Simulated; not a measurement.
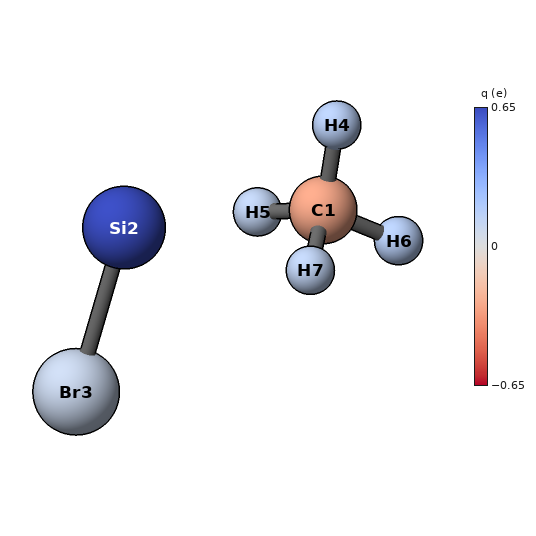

Atoms are coloured by their Mulliken charges. The species has charge +1 and is a spin singlet. The geometry was computed by an optimisation with PBE-D4/def2-SVP. No frequency run is at hand to confirm it as a minimum. Level of theory: RKS PBE-D4/def2-SVP.

Give the Mulliken charges atom by atom.

| atom | value (e) |
| --- | --- |
| C1 | −0.27 |
| Si2 | 0.64 |
| Br3 | 0.08 |
| H4 | 0.15 |
| H5 | 0.12 |
| H6 | 0.15 |
| H7 | 0.12 |

Mulliken values depend strongly on the basis set and can even reverse the polarity of a bond.

Run time: the run behind this (7 atoms in its input) took 17 s of wall time on 2 threads of Arm Neoverse V2. The host was shared, so the time is rough. The program was a development build.
